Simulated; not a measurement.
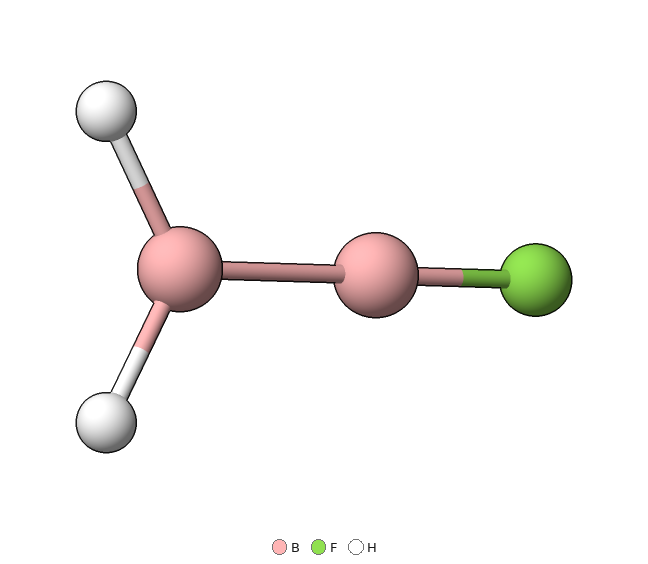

Ball-and-stick drawing of a structure. Every bond is drawn as one stick, whatever its order.

The species is neutral and a spin doublet. The computed structure is the end point of a PBE-D4/def2-SVP optimisation. No frequency run is at hand to confirm it as a minimum.

Identify the structure.

The molecule is B₂FH₂. The point group is C2v. It is an open-shell species. All atoms lie on one plane. Coordination: 1 B trigonal planar; 1 B linear.

The calculation behind this (5 atoms in its input) took 6 s on 2 threads of Arm Neoverse V1. The host was shared, so the time is rough. The program was a development build.
